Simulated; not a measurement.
# Simulated STM of Fe monolayer on Rh(100), started antiferromagnetic, part 2 of 3

What would an STM show on Fe monolayer on Rh(100), started antiferromagnetic at several biases?

Plane-wave DFT, PBE, built-in PAW (the session's first sound run).

So far, work function, upper face (eV): step 2 (relaxing the slab) 4.40.

## Step 3: Band densities for the images

This step: plane-wave DFT, PBE, built-in PAW; Tersoff-Hamann images.

In the Tersoff-Hamann model the current follows the density of the states between the Fermi level and the bias, at the tip's place. That density is a faint tail, so the mesh is dense, empty bands are added and converged tightly, and narrow windows give the spectrum.

Contents of input.yaml:

```yaml
crystal:
  lattice:
    - [3.8, 0.0, 0.0]
    - [0.0, 3.8, 0.0]
    - [0.0, 0.0, 24.5197183099]
  atoms:
    - { symbol: Rh, position: [0.0, 0.0, 0.3466597737] }
    - { symbol: Rh, position: [0.5, 0.5, 0.3466597737] }
    - { symbol: Rh, position: [0.0, 0.5, 0.424148429] }
    - { symbol: Rh, position: [0.5, 0.0, 0.424148429] }
    - { symbol: Rh, position: [0.0, 0.0, 0.5020384942] }
    - { symbol: Rh, position: [0.5, 0.5, 0.5020384945] }
    - { symbol: Rh, position: [0.0, 0.5, 0.5841264278] }
    - { symbol: Rh, position: [0.5, 0.0, 0.5841264278] }
    - { symbol: Fe, position: [0.0, 0.0, 0.6520018959], spin: 3.0 }
    - { symbol: Fe, position: [0.5, 0.5, 0.6520018973], spin: -3.0 }
magnetization:
  spin_polarized: true
kpoints:
  mp_grid: { grid: [16, 16, 1] }
hamiltonian:
  xc: pbe
scf:
  occupations: { method: fermi_dirac, width: 0.05 }
  convergence: { dr2_threshold: 1.0e-09 }
  n_extra_bands: 22
efield:
  axis: 3
  dipole_correction: true
  ramp_position: 0.97
  ramp_width: 0.06
output:
  band_densities:
    - { e_range: [-0.1, 0] }
    - { e_range: [-0.5, 0] }
    - { e_range: [-1.0, 0] }
    - { e_range: [0, 0.1] }
    - { e_range: [0, 0.5] }
    - { e_range: [0, 1.0] }
    - { e_range: [-2.0, -1.8] }
    - { e_range: [-1.8, -1.6] }
    - { e_range: [-1.6, -1.4] }
    - { e_range: [-1.4, -1.2] }
    - { e_range: [-1.2, -1.0] }
    - { e_range: [-1.0, -0.8] }
    - { e_range: [-0.8, -0.6] }
    - { e_range: [-0.6, -0.4] }
    - { e_range: [-0.4, -0.2] }
    - { e_range: [-0.2, 0.0] }
    - { e_range: [0.0, 0.2] }
    - { e_range: [0.2, 0.4] }
    - { e_range: [0.4, 0.6] }
    - { e_range: [0.6, 0.8] }
    - { e_range: [0.8, 1.0] }
    - { e_range: [1.0, 1.2] }
    - { e_range: [1.2, 1.4] }
    - { e_range: [1.4, 1.6] }
    - { e_range: [1.6, 1.8] }
    - { e_range: [1.8, 2.0] }
  band_residual_tolerance: 0.0001
  dos: { projected: true, e_range: [-5, 4] }
  write_potential: true
  write_density: true
  volumetric_format: npy
```

Launch:

```bash
dft run input.yaml --threads 4 --pin off --max-ram 6144MiB --backend cpu --events-out ev --progress --plain --runs-dir out
```

Numbers of over 12 decimals in the logs are rounded to 6 here.

The log of the run:

```text
[...]
Crystal: 10 atoms, lattice volume = 354.065 Å³
Basis set: ecut = 420 eV, 6913 PW (Γ)
Bands: 106, of which v1, the nominal top of the filled ones, is band 84 counted from 1 (83 counted from 0)
Symmetry: 8 space group operations
k-points: 45 of 256
[...]
Starting moments: Σ|m| = 6 μB on 2 of 10 sites
[...]
SCF iter   1: F=—  HF=-60183.030989 eV  |F-HF|=—  |Δ(HF+E_count)|=         —  Δρ=3.34e-2 (↑3.34e-2 ↓3.34e-2)  dr2=2.95e1  dr2_m=1.75e-1  M=0.000 μB ∫|m|=6.335 μB  β_m=0.30  ethr=3.10e-3  p=-0.000 e·Å  D=-1.24e-6 V/Å  ΔV_dip=0.00 eV  dr2_dipole=5.59e0  V_vac-E_F(+/−)=5.90/5.90 eV  ⟨swp⟩=7.7  Hψ=41370  notcnv=0  defer=167
[...]
SCF iter  16: F=-60179.784012 eV  HF=-60179.784012 eV  |F-HF|=6.55e-10  |Δ(HF+E_count)|=  1.75e-10  Δρ=1.96e-7 (↑1.96e-7 ↓1.73e-7)  dr2=4.85e-10  dr2_m=3.96e-11  M=-0.000 μB ∫|m|=6.665 μB  ethr=1.00e-12  p=0.048 e·Å  D=2.47e-2 V/Å  ΔV_dip=-0.61 eV  dr2_dipole=1.25e-11  V_vac-E_F(+/−)=4.43/5.04 eV  ⟨swp⟩=14.9  Hψ=40135  notcnv=0
SCF 1 converged in 16 iterations: F = -60179.784012 eV  dr2 = 4.85e-10
[...]
NSCF: frozen V_eff on 3 k-points
efield: sawtooth ramp at fractional position 0.9700 (kept from the solve that this one continues, or follows in the run), width 0.0600; the density the first Hamiltonian is built on has a dipole p = 0.048 e·Å; the dipole correction subtracts the counter field D = 2.47e-2 V/Å, which shifts the + side's vacuum level by -0.61 eV against the − side's; the planar-averaged density in the ramp window peaks in size at 5.2e-6 e/Å³
SCF converged after 16 iterations
Magnetization: -0.0000 μB (84.0000 up, 84.0000 down)
Absolute magnetization: 6.6602 μB (∫|ρ↑−ρ↓|, with the PAW one-centre terms)
[...]
Per-site moments (μB) at R_I (Å): [(0.013272, 1.108390), (-0.013277, 1.108390), (-7.705776439492053e-7, 1.108390), (-7.705776440685864e-7, 1.108390), (-0.096759, 1.108390), (0.096759, 1.108390), (-5.147045508650888e-7, 1.041908), (-5.147045510260205e-7, 1.041908), (2.879048, 1.041908), (-2.879045, 1.041908)]
Free energy (F): -60179.784012 eV
[...]
Internal energy: -60179.668559 eV  (E = F + TS)
E sigma→0 (E₀):  -60179.726285 eV
Entropy (-TS):   -0.115453 eV (-11.545 meV/atom)
Fermi energy:    5.279944 eV
Dipole field:    D = 0.024702 V/Å  (p = 0.048335 e·Å, saw-weighted, corrected)
Work function:   Φ+ = 4.4304 eV   Φ− = 5.0361 eV
[...]
--- Band table (eV; the first three rows and the last of 90) ---
  k-point 0 ↑: bands = [... 80 lower, 5.4909, 5.5063, 5.7512, 5.7512, 5.8642, 6.0042, 6.0421, 6.1036, ... 18 higher]
  k-point 1 ↑: bands = [... 80 lower, 5.4025, 5.4812, 5.6826, 5.7353, 5.8137, 5.9193, 6.0147, 6.0793, ... 18 higher]
  k-point 2 ↑: bands = [... 80 lower, 5.3756, 5.4169, 5.5320, 5.6550, 5.7269, 5.7607, 5.8228, 6.0145, ... 18 higher]
  k-point 44 ↓: bands = [... 80 lower, 4.9139, 5.4187, 5.5477, 5.5477, 5.5756, 5.5783, 5.8145, 5.8455, ... 18 higher]
--- Band densities, each state counted as filled ---
  window                                       electrons  max residual (eV)  cut levels
  e_range: [-0.1, 0]                 0.730469 + 0.730469             2.1e-6           0
  e_range: [-0.5, 0]                 3.800781 + 3.800781             2.1e-6           0
  e_range: [-1, 0]                   7.484375 + 7.484375             2.3e-6           0
  e_range: [0, 0.1]                  0.734375 + 0.734375             5.8e-6           0
  e_range: [0, 0.5]                  3.996094 + 3.996094             8.5e-6           0
  e_range: [0, 1]                    8.792969 + 8.792969             4.4e-5           0
  e_range: [-2, -1.8]                1.769531 + 1.769531             2.5e-6           0
  e_range: [-1.8, -1.6]              1.425781 + 1.425781             2.3e-6           0
  e_range: [-1.6, -1.4]              1.546875 + 1.546875             2.2e-6           0
  e_range: [-1.4, -1.2]              1.792969 + 1.792969             2.3e-6           0
  e_range: [-1.2, -1]                1.152344 + 1.152344             2.4e-6           0
  e_range: [-1, -0.8]                1.500000 + 1.500000             2.3e-6           0
  e_range: [-0.8, -0.6]              1.457031 + 1.457031             2.2e-6           0
  e_range: [-0.6, -0.4]              1.484375 + 1.484375             1.9e-6           0
  e_range: [-0.4, -0.2]              1.664062 + 1.664062             2.1e-6           0
  e_range: [-0.2, 0]                 1.378906 + 1.378906             2.1e-6           0
  e_range: [0, 0.2]                  1.308594 + 1.308594             8.5e-6           0
  e_range: [0.2, 0.4]                1.773438 + 1.773438             8.2e-6           0
  e_range: [0.4, 0.6]                1.882812 + 1.882812             4.4e-5           0
  e_range: [0.6, 0.8]                2.226562 + 2.226562             4.0e-5           0
  e_range: [0.8, 1]                  1.601562 + 1.601562             3.7e-5           0
  e_range: [1, 1.2]                  0.480469 + 0.480469             3.2e-5           0
  e_range: [1.2, 1.4]                0.300781 + 0.300781             4.7e-5           0
  e_range: [1.4, 1.6]                0.332031 + 0.332031             2.3e-5           0
  e_range: [1.6, 1.8]                0.242188 + 0.242188             3.4e-5           0
  e_range: [1.8, 2]                  0.414062 + 0.414062             3.8e-5           0
```

It took 4.5 min on 4 threads of Arm Neoverse V1, shared host; peak memory 3.5 GiB; 18 min of CPU time.

Reading the cycles: dr2 is the Hartree energy of the density residual (eV), the measure of convergence; HF is the Harris–Foulkes estimate of the energy, which meets the free energy F at convergence.

This step gave:

- energy at zero smearing: -60179.7263 eV
- work function, upper face: 4.430 eV
- work function, lower face: 5.036 eV
- dipole along the normal: 0.04833 e·Å
- decay constant at -0.1 V: 1.102 Å⁻¹
- decay constant at -0.5 V: 1.178 Å⁻¹
- decay constant at -1 V: 1.178 Å⁻¹
- decay constant at +0.1 V: 1.067 Å⁻¹
- decay constant at +0.5 V: 1.039 Å⁻¹
- decay constant at +1 V: 1.004 Å⁻¹
- step between the vacuum levels: -0.6057 eV

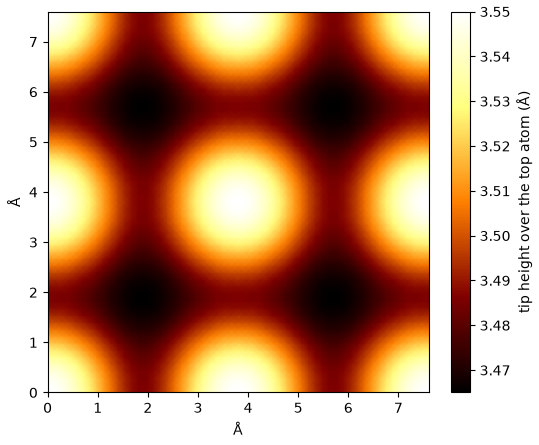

Tip height over the top atom over a1 and a2. Constant current at the density 2.404e-05 e/Å^3, sample bias +0.1 V, tip polarisation 0.4 along the up spin. The cell is repeated, with its origin at the lower left corner.

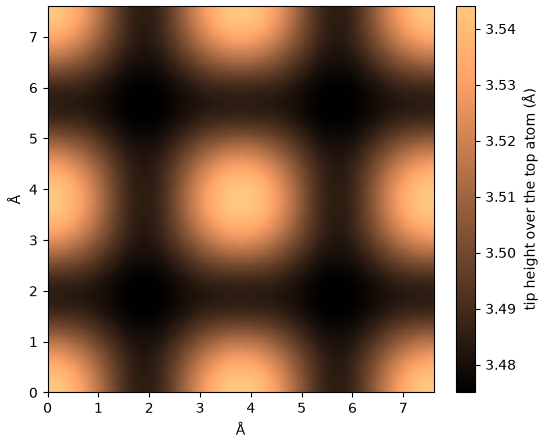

Tip height over the top atom over a1 and a2. Constant current at the density 9.896e-05 e/Å^3, sample bias +0.5 V, tip polarisation 0.4 along the up spin. The cell is repeated, with its origin at the lower left corner.

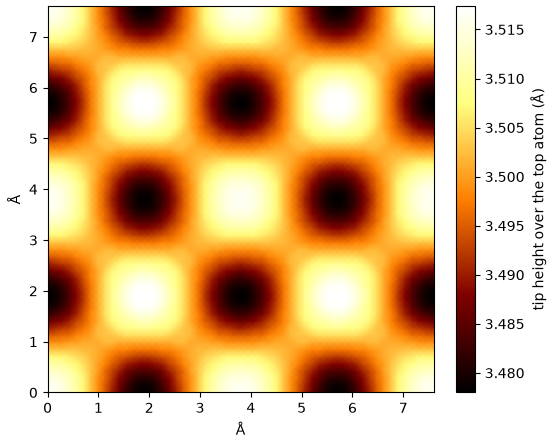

Tip height over the top atom over a1 and a2. Constant current at the density 2.606e-05 e/Å^3, sample bias -0.1 V. The cell is repeated, with its origin at the lower left corner.

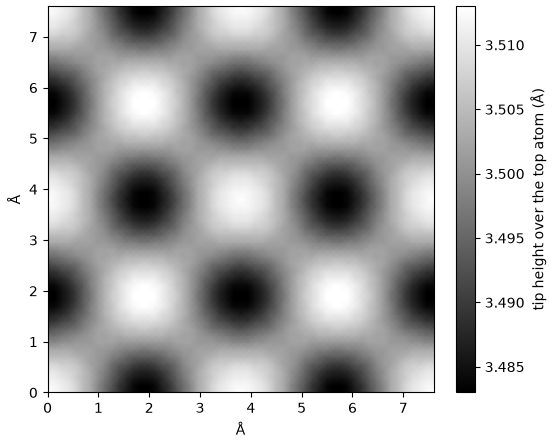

Tip height over the top atom over a1 and a2. Constant current at the density 1.755e-04 e/Å^3, sample bias -1 V. The cell is repeated, with its origin at the lower left corner.

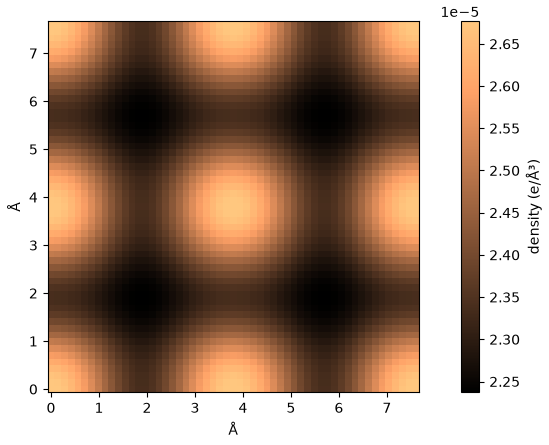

Density over a1 and a2. Constant height 3.5 Å over the top atom, sample bias +0.1 V, tip polarisation 0.4 along the up spin. The cell is repeated, with its origin at the lower left corner.

Local density of states 4 A over the top atom against energy, zero at the Fermi level; values in e/(Å³ eV):

| energy (eV) | mean over the cell | over the first top atom | over the second top atom | over Fe (atom 9) | over Rh (atom 7) |
| --- | --- | --- | --- | --- | --- |
| -1.90 | 1.4e-5 | 1.4e-5 | 1.4e-5 | 1.4e-5 | 1.4e-5 |
| -1.70 | 7.1e-6 | 6.9e-6 | 6.9e-6 | 6.9e-6 | 7.2e-6 |
| -1.50 | 6.4e-6 | 5.9e-6 | 6.0e-6 | 5.9e-6 | 6.7e-6 |
| -1.30 | 1.2e-5 | 1.0e-5 | 1.0e-5 | 1.0e-5 | 1.4e-5 |
| -1.10 | 1.1e-5 | 1.1e-5 | 1.1e-5 | 1.1e-5 | 1.1e-5 |
| -0.90 | 1.4e-5 | 1.3e-5 | 1.3e-5 | 1.3e-5 | 1.5e-5 |
| -0.70 | 1.5e-5 | 1.5e-5 | 1.5e-5 | 1.5e-5 | 1.5e-5 |
| -0.50 | 4.4e-5 | 4.4e-5 | 4.4e-5 | 4.4e-5 | 4.4e-5 |
| -0.30 | 9.5e-5 | 9.8e-5 | 9.9e-5 | 9.8e-5 | 9.2e-5 |
| -0.10 | 1.0e-4 | 1.1e-4 | 1.1e-4 | 1.1e-4 | 9.9e-5 |
| -0.05 | 8.7e-5 | 8.9e-5 | 9.0e-5 | 8.9e-5 | 8.5e-5 |
| 0.05 | 8.3e-5 | 8.5e-5 | 8.5e-5 | 8.5e-5 | 8.2e-5 |
| 0.10 | 7.3e-5 | 7.4e-5 | 7.4e-5 | 7.4e-5 | 7.2e-5 |
| 0.30 | 6.0e-5 | 6.2e-5 | 6.2e-5 | 6.2e-5 | 5.9e-5 |
| 0.50 | 8.7e-5 | 8.7e-5 | 8.7e-5 | 8.7e-5 | 8.7e-5 |
| 0.70 | 1.5e-4 | 1.6e-4 | 1.6e-4 | 1.6e-4 | 1.5e-4 |
| 0.90 | 2.3e-4 | 2.4e-4 | 2.4e-4 | 2.4e-4 | 2.2e-4 |
| 1.10 | 5.7e-5 | 6.0e-5 | 6.0e-5 | 6.0e-5 | 5.4e-5 |
| 1.30 | 9.8e-5 | 1.0e-4 | 1.0e-4 | 1.0e-4 | 9.7e-5 |
| 1.50 | 1.4e-4 | 1.4e-4 | 1.4e-4 | 1.4e-4 | 1.4e-4 |
| 1.70 | 9.6e-5 | 9.7e-5 | 9.7e-5 | 9.7e-5 | 9.4e-5 |
| 1.90 | 4.7e-4 | 4.7e-4 | 4.8e-4 | 4.7e-4 | 4.6e-4 |

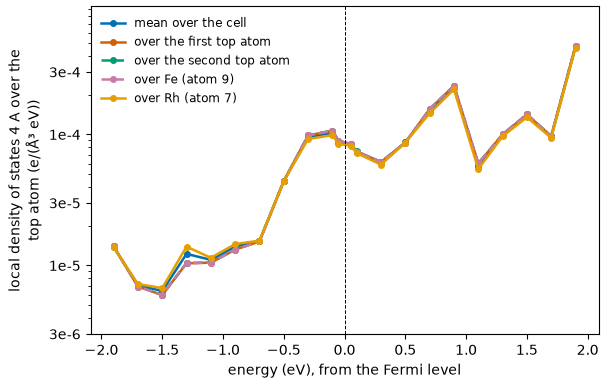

Local density of states 4 A over the top atom against energy.

Table of spin polarisation of the vacuum states at 4 A by energy, zero at the Fermi level:

| energy (eV) | mean over the cell | over the first top atom | over the second top atom | over Fe (atom 9) | over Rh (atom 7) |
| --- | --- | --- | --- | --- | --- |
| -1.90 | 8.9e-5 | 0.167 | -0.165 | 0.167 | 0.00159 |
| -1.70 | 9.1e-5 | 0.176 | -0.175 | 0.176 | 0.00162 |
| -1.50 | 9.6e-5 | 0.254 | -0.253 | 0.254 | 0.00185 |
| -1.30 | 1.1e-4 | 0.00878 | -0.00875 | 0.00878 | 0.00111 |
| -1.10 | 9.8e-5 | -0.00177 | 0.00175 | -0.00177 | 0.00104 |
| -0.90 | 1.0e-4 | 0.0715 | -0.0709 | 0.0715 | 0.00126 |
| -0.70 | 9.5e-5 | 0.0839 | -0.0833 | 0.0839 | 0.00129 |
| -0.50 | 9.3e-5 | 0.230 | -0.229 | 0.230 | 0.00180 |
| -0.30 | 8.5e-5 | 0.502 | -0.498 | 0.502 | 0.00283 |
| -0.10 | 8.6e-5 | 0.403 | -0.400 | 0.403 | 0.00249 |
| -0.05 | 9.1e-5 | 0.254 | -0.253 | 0.254 | 0.00191 |
| 0.05 | 9.7e-5 | 0.180 | -0.179 | 0.180 | 0.00163 |
| 0.10 | 9.8e-5 | 0.162 | -0.161 | 0.162 | 0.00157 |
| 0.30 | 9.6e-5 | 0.152 | -0.151 | 0.152 | 0.00153 |
| 0.50 | 1.0e-4 | 0.0451 | -0.0448 | 0.0451 | 0.00114 |
| 0.70 | 1.1e-4 | -0.240 | 0.239 | -0.240 | 1.4e-4 |
| 0.90 | 9.7e-5 | -0.199 | 0.198 | -0.199 | 2.6e-4 |
| 1.10 | 9.2e-5 | -0.0315 | 0.0313 | -0.0315 | 9.0e-4 |
| 1.30 | 1.0e-4 | 0.0987 | -0.0982 | 0.0987 | 0.00135 |
| 1.50 | 9.8e-5 | -0.135 | 0.135 | -0.135 | 5.1e-4 |
| 1.70 | 9.6e-5 | -0.0130 | 0.0129 | -0.0130 | 9.4e-4 |
| 1.90 | 9.9e-5 | 0.0410 | -0.0408 | 0.0410 | 0.00113 |

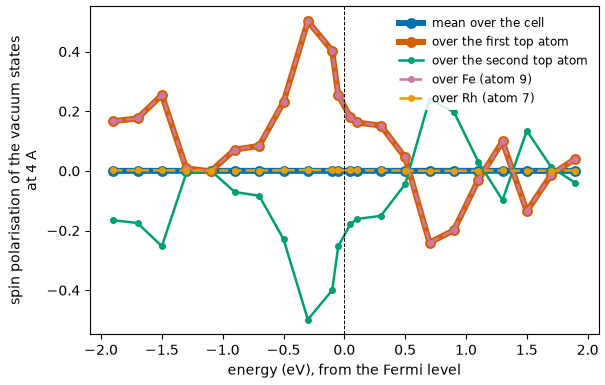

Spin polarisation of the vacuum states at 4 A, plotted against energy.

States from -0.1 to 0 eV. Planar mean of the window's density against height over the top atom:

| height over the top atom (Å) | planar mean of the window's density (e/Å³) |
| --- | --- |
| 1.50 | 0.00142 |
| 1.75 | 9.2e-4 |
| 2.00 | 5.8e-4 |
| 2.25 | 3.5e-4 |
| 2.50 | 2.1e-4 |
| 2.75 | 1.3e-4 |
| 3.00 | 7.6e-5 |
| 3.25 | 4.5e-5 |
| 3.50 | 2.6e-5 |
| 3.75 | 1.5e-5 |
| 4.00 | 8.7e-6 |
| 4.25 | 5.0e-6 |
| 4.50 | 2.9e-6 |
| 4.75 | 1.6e-6 |
| 5.00 | 9.2e-7 |
| 5.25 | 5.2e-7 |
| 5.50 | 3.0e-7 |
| 5.75 | 1.7e-7 |
| 6.00 | 9.4e-8 |
| 6.25 | 5.3e-8 |
| 6.50 | 3.0e-8 |
| 6.75 | 1.7e-8 |
| 7.00 | 9.4e-9 |

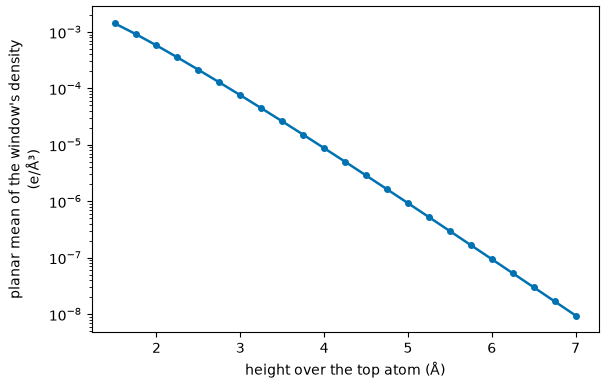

Planar mean of the window's density against height over the top atom.

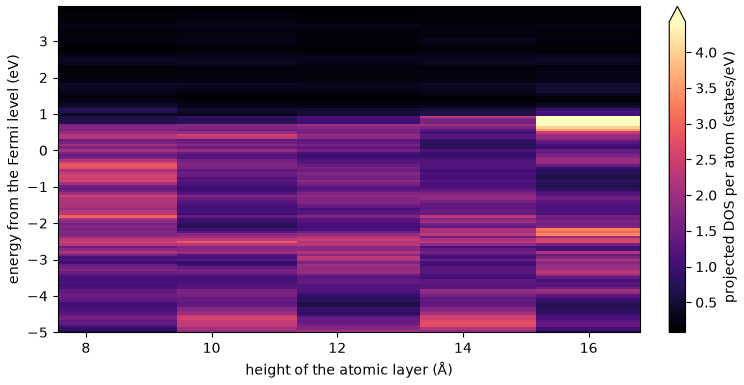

Projected DOS per atom over height of the atomic layer and energy from the Fermi level. Layers: Rh2 Rh2 Rh2 Rh2 Fe2 from below.

Site moment by atom:

| atom | site moment (μB) |
| --- | --- |
| Rh1 | 0.01 |
| Rh2 | -0.01 |
| Rh3 | 0.00 |
| Rh4 | 0.00 |
| Rh5 | -0.10 |
| Rh6 | 0.10 |
| Rh7 | 0.00 |
| Rh8 | 0.00 |
| Fe9 | 2.88 |
| Fe10 | -2.88 |

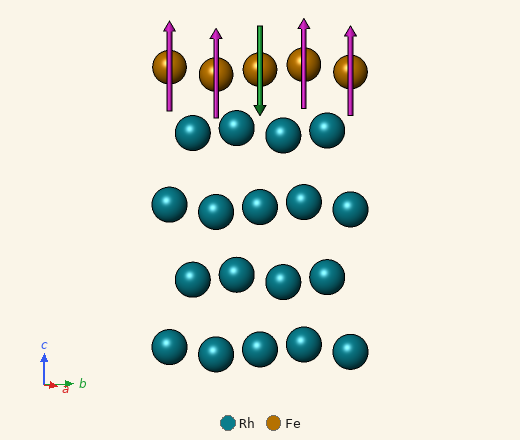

Site moment as arrows, the longest 2.88 μB. Up and down stand for the sign. Arrows give size and sign along the axis of quantisation, drawn up and down the page. The two directions have two colours. Some periodic images of atoms are drawn too.

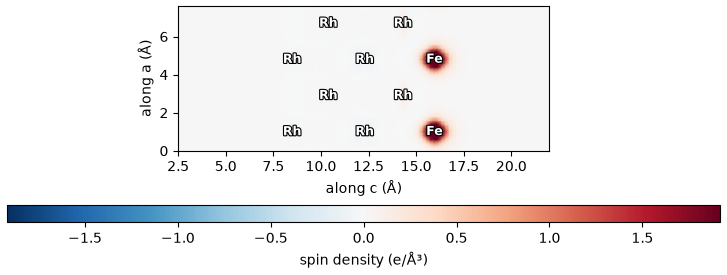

Spin density in the ca plane at fractional y = 0.000, with atoms of Rh and Fe within 0.2 Å of it. The map starts off the cell's origin, so that atoms lie inside it. The far vacuum is left out of the map.

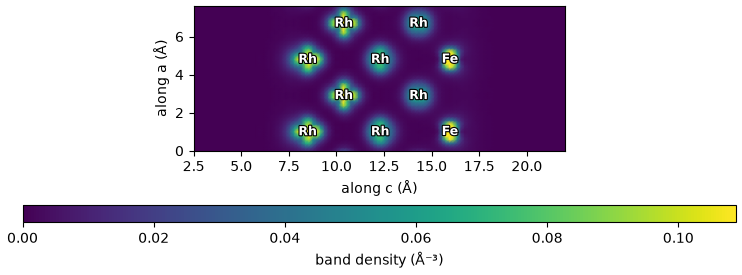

Band density in the ca plane at fractional y = 0.000, with atoms of Rh and Fe within 0.2 Å of it. The map starts off the cell's origin, so that atoms lie inside it. The far vacuum is left out of the map.

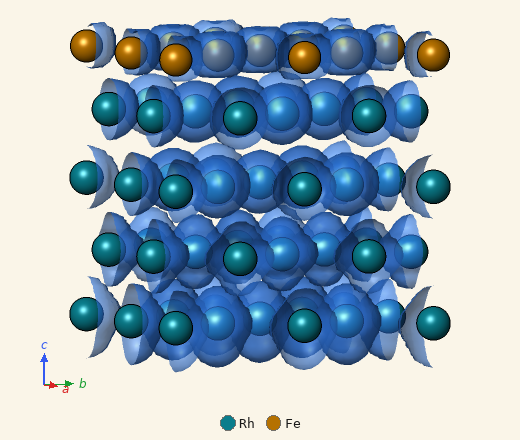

Surface of band density = 0.013 Å⁻³, which holds about 70 % of the integral of its size. 2×2×1 cells are drawn.

[end of part 2 of 3]

[Logs are printed without paths, hosts, clocks, repeated set-up lines and the standing remarks that a program may print on its own settings, such as how far it seeks lower states.]

[Hosts, paths, dates, database ids (printed as entryN), source tags and the programs' standing remarks are cut or masked in the printed files.]
